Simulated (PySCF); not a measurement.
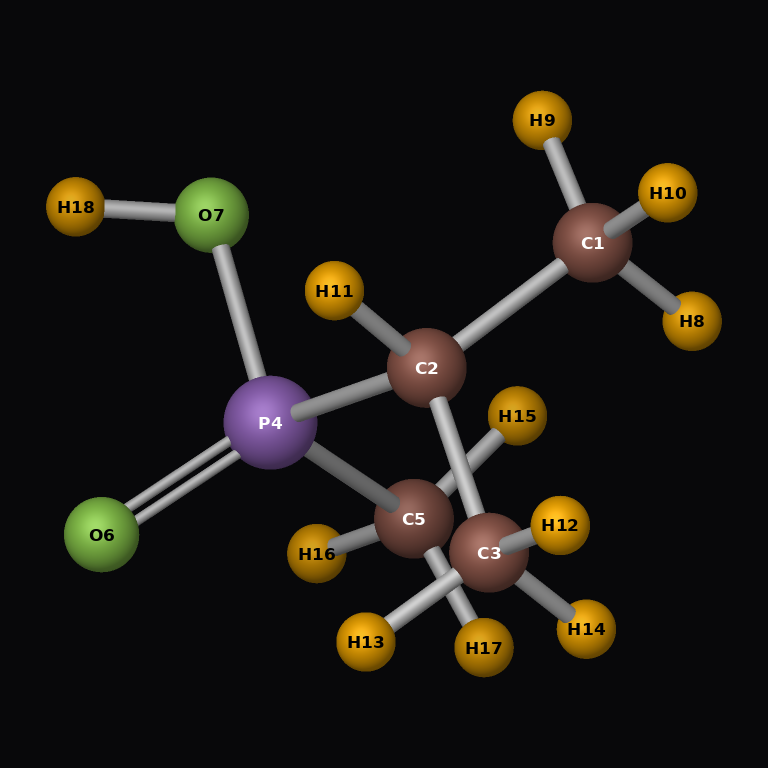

The geometry was computed by an optimisation with GFN2-xTB. No frequency run is at hand to confirm it as a minimum. Electric field gradients from the ground-state density, PBE0/pcSseg-1 (PySCF 2.14.0), non-relativistic apart from any core potentials.

Give the largest field-gradient component, the quadrupole coupling constant and the asymmetry for 17O at O6 (Q = −25.6 mb), 17O at O7 (Q = −25.6 mb), 2H at H8 (Q = 2.86 mb), 2H at H9 (Q = 2.86 mb).

```tsv
atom	V_zz (a.u.)	e²qQ/h (MHz)	η
O6	0.765	−4.60	0.32
O7	1.526	−9.18	0.81
H8	0.314	0.211	0.03
H9	0.310	0.208	0.02
```

The geometry is semi-empirical. Around P such bond lengths and angles can be off by a tenth of an ångström or more and by several degrees, and values that hang on the shape move with them.

Time and hardware: the PBE0/pcSseg-1 NMR shielding run behind this (18 atoms in its input) took 44 s of wall time on one thread of Intel Xeon Platinum 8259CL, with a peak memory of 0.83 GiB. The host was shared with other jobs.
